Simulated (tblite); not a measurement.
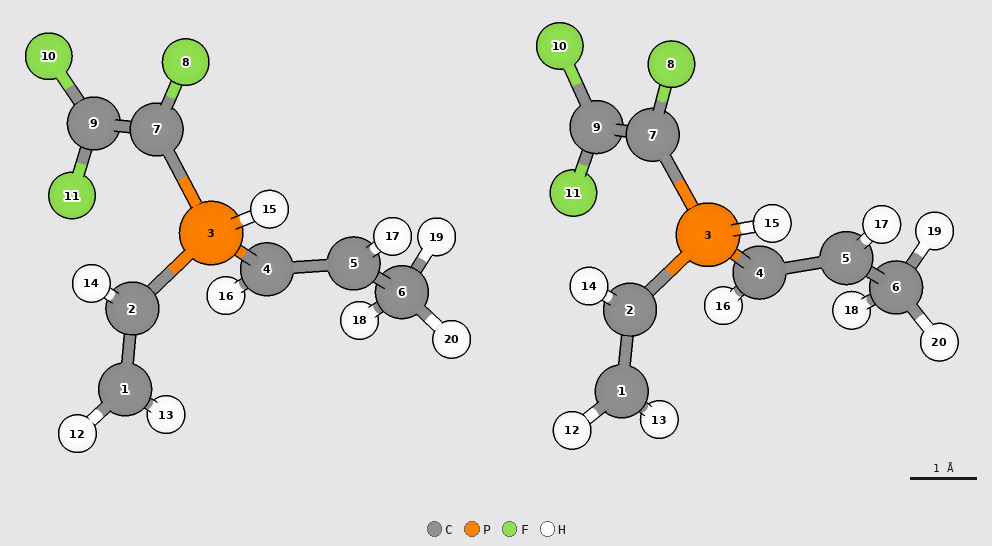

Two geometries of C₇H₉F₃P (charge +1), drawn at one scale. One is the start of a relaxation, the other its converged end. A ball-and-stick model, seen at a tilt.

All numbers below come from GFN2-xTB geometry optimisation, gas phase in tblite. 

Which geometry has the lower energy?

The left one is the relaxed one. The energy falls by 12.4 kcal/mol in 92 geometry steps. The atom that moves furthest after the best rigid fit is F11 (0.33 Å). By element the largest moves are F 0.33 Å, H 0.24 Å, C 0.18 Å, P 0.04 Å. Some distances before and after: C9–F10 1.376 → 1.296 Å, C7–F8 1.365 → 1.332 Å, C9–F11 1.355 → 1.326 Å, C6–H18 1.114 → 1.086 Å. Among the angles between lasting bonds that change: C7–C9–F10 115.8° → 129.6°, C7–P3–H15 112.1° → 100.5°, F10–C9–F11 119.9° → 112.9°. Cost: 1.3 s on 1 thread of Arm Neoverse N1, with other jobs on the host.
